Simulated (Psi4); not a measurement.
# C3H2F4 (2,3,3,3-tetrafluoropropene): CAM-B3LYP/def2-TZVP (density fitting, sweep point 3)

Aim: the vertical singlet–triplet gap of C3H2F4 (2,3,3,3-tetrafluoropropene) at CAM-B3LYP/def2-TZVP (density fitting, sweep point 3), from 2 runs. 

The results are computed with Psi4 1.11.

4 further runs of the same task are left out: 4 set aside as unsound or not needed. Runs told in other sessions of the task aren't counted.

## (1) The molecule

C3H2F4: 9 atoms, total charge 0, spin state singlet. As SMILES, `C=C(F)C(F)(F)F`. Geometry: relaxed at PBE0-D4/def2-TZVP.

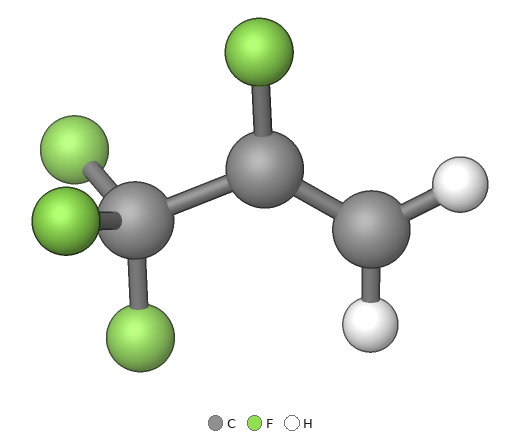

Viewed from a chosen angle; carbon grey, fluorine green, hydrogen white.

## (2) The energy at CAM-B3LYP/def2-TZVP (density fitting, sweep point 3)

c3h2f4.in reads:

```
memory 1.6 GB

molecule mol {
  0 1
  C      0.141300    -0.942200     1.073600
  C     -0.034700    -0.525700    -0.161700
  F     -0.225800    -1.353100    -1.186000
  C     -0.050500     0.909300    -0.615200
  F     -1.218900     1.216800    -1.184200
  F      0.143300     1.739700     0.407600
  F      0.905600     1.134000    -1.519800
  H      0.136100    -1.999400     1.302000
  H      0.292200    -0.225700     1.866800
  units angstrom
  symmetry c1
}

set puream true
set scf_type df
set dft_radial_points 35
set dft_spherical_points 110

energy_value, wavefunction = energy('cam-b3lyp/def2-TZVP', return_wfn=True)
```

Run with:

```sh
psi4 -n 1 c3h2f4.in c3h2f4.out
```

c3h2f4.out:

```text
[...]
  Running in c1 symmetry.
[...]
  Nuclear repulsion =  334.196036309598981
[...]
  Multiplicity = 1
[...]
  Nalpha       = 28
  Nbeta        = 28
[...]
    Number of basis functions: 229
[...]
   @DF-RKS iter   1:  -514.73834203184163   -2.83174e-01   3.27359e-03 ADIIS/DIIS
[...]
   @DF-RKS iter   9:  -514.95085660777806   -3.80928e-08   1.83100e-07 DIIS
[...]
    Orbital Energies [Eh]
    ---------------------
    Doubly Occupied:
       1A    -24.809252     2A    -24.802999     3A    -24.802934
       4A    -24.797839     5A    -10.521094     6A    -10.370736
       7A    -10.279847     8A     -1.422916     9A     -1.346121
      10A     -1.330274    11A     -1.325995    12A     -0.913273
      13A     -0.817719    14A     -0.735162    15A     -0.693644
      16A     -0.690200    17A     -0.673176    18A     -0.591100
      19A     -0.581804    20A     -0.565607    21A     -0.558421
      22A     -0.554124    23A     -0.532554    24A     -0.520918
      25A     -0.502423    26A     -0.500488    27A     -0.462010
      28A     -0.366502
[...]
  @DF-RKS Final Energy:  -514.95085660777806
   => Energetics <=
    Nuclear Repulsion Energy =            334.1960363095989806
    One-Electron Energy =               -1376.2386347149213179
    Two-Electron Energy =                 570.6411301561566916
    DFT Exchange-Correlation Energy =     -43.5493883586125676
    Empirical Dispersion Energy =           0.0000000000000000
    VV10 Nonlocal Energy =                  0.0000000000000000
    Total Energy =                       -514.9508566077780642
[...]
 Multipole Moments:
 ------------------------------------------------------------------------------------
     Multipole            Electronic (a.u.)      Nuclear  (a.u.)        Total (a.u.)
 ------------------------------------------------------------------------------------
 L = 1.  Multiply by 2.5417464519 to convert [e a0] to [Debye]
 Dipole X            :         -0.5666422            0.6680802            0.1014380
 Dipole Y            :          3.5409499           -3.9512591           -0.4103092
 Dipole Z            :         -4.5159741            5.2665629            0.7505888
 Magnitude           :                                                    0.8614099
[...]
```

Wall time 13 s (1 thread of Intel Xeon at 2.60GHz (Ice Lake), shared host); peak memory 1.1 GiB.

## (3) The triplet, same level

calc.inp reads:

```
memory 1600 MB

molecule {
  0 3
  C      0.141300    -0.942200     1.073600
  C     -0.034700    -0.525700    -0.161700
  F     -0.225800    -1.353100    -1.186000
  C     -0.050500     0.909300    -0.615200
  F     -1.218900     1.216800    -1.184200
  F      0.143300     1.739700     0.407600
  F      0.905600     1.134000    -1.519800
  H      0.136100    -1.999400     1.302000
  H      0.292200    -0.225700     1.866800
  units angstrom
  symmetry c1
}

set reference uks
set puream true
set scf_type df
set dft_radial_points 35
set dft_spherical_points 110
set maxiter 100

energy("cam-b3lyp/def2-TZVP")
```

Run with:

```sh
psi4 -i calc.inp -o calc.out -n 1
```

calc.out:

```text
[...]
  Running in c1 symmetry.
[...]
  Nuclear repulsion =  334.196036309598981
[...]
  Multiplicity = 3
[...]
  Nalpha       = 29
  Nbeta        = 27
[...]
    Number of basis functions: 229
[...]
   @DF-UKS iter   1:  -514.58439636129538   -1.29229e-01   3.11034e-03 ADIIS/DIIS
[...]
   @DF-UKS iter   9:  -514.78878180803235   -5.69661e-07   7.57036e-07 DIIS
[...]
   @S^2 Observed:                2.006629753E+00
[...]
    Orbital Energies [Eh]
    ---------------------
    Alpha Occupied:
       1A    -24.816218     2A    -24.806504     3A    -24.794574
       4A    -24.794502     5A    -10.511587     6A    -10.360049
       7A    -10.287262     8A     -1.417602     9A     -1.359858
      10A     -1.326789    11A     -1.319384    12A     -0.941955
      13A     -0.823013    14A     -0.737799    15A     -0.692194
      16A     -0.687597    17A     -0.679893    18A     -0.607880
      19A     -0.604088    20A     -0.565365    21A     -0.558336
      22A     -0.557305    23A     -0.533505    24A     -0.517330
      25A     -0.505777    26A     -0.497279    27A     -0.465176
      28A     -0.437021    29A     -0.205469
    Alpha Virtual:
[...]
  @DF-UKS Final Energy:  -514.78878180803235
   => Energetics <=
    Nuclear Repulsion Energy =            334.1960363095989806
    One-Electron Energy =               -1376.0905048221441120
    Two-Electron Energy =                 570.6948293177052847
    DFT Exchange-Correlation Energy =     -43.5891426131924362
    Empirical Dispersion Energy =           0.0000000000000000
    VV10 Nonlocal Energy =                  0.0000000000000000
    Total Energy =                       -514.7887818080323541
  UHF NO Occupations:
  HONO-2 :   27  A 1.9986253
  HONO-1 :   28  A 1.0000000
[...]
 Multipole Moments:
 ------------------------------------------------------------------------------------
     Multipole            Electronic (a.u.)      Nuclear  (a.u.)        Total (a.u.)
 ------------------------------------------------------------------------------------
 L = 1.  Multiply by 2.5417464519 to convert [e a0] to [Debye]
 Dipole X            :         -0.5774599            0.6680802            0.0906202
 Dipole Y            :          3.4281486           -3.9512591           -0.5231105
 Dipole Z            :         -4.5580749            5.2665629            0.7084880
 Magnitude           :                                                    0.8853315
[...]
```

It took 17 s on 1 thread of Intel Xeon at 2.60GHz (Ice Lake), shared host; peak memory 1.1 GiB.

## (4) Results

At CAM-B3LYP/def2-TZVP (density fitting, sweep point 3):

| quantity | value |
| --- | --- |
| singlet: total energy | -514.95086 Eh |
| singlet: dipole moment | 2.19 D |
| singlet: HOMO energy | -9.97 eV |
| singlet: LUMO energy | 0.42 eV |
| singlet: HOMO–LUMO gap | 10.39 eV |
| triplet: total energy | -514.78878 Eh |
| triplet: dipole moment | 2.25 D |
| triplet: HOMO energy (highest over α and β) | -5.59 eV |
| triplet: LUMO energy (lowest over α and β) | -3.94 eV |
| triplet: ⟨S²⟩ | 2.007 |
| vertical energy of the triplet above the singlet | 4.410 eV |

What this shows: At this shape the triplet lies 4.41 eV (102 kcal/mol) above the singlet.
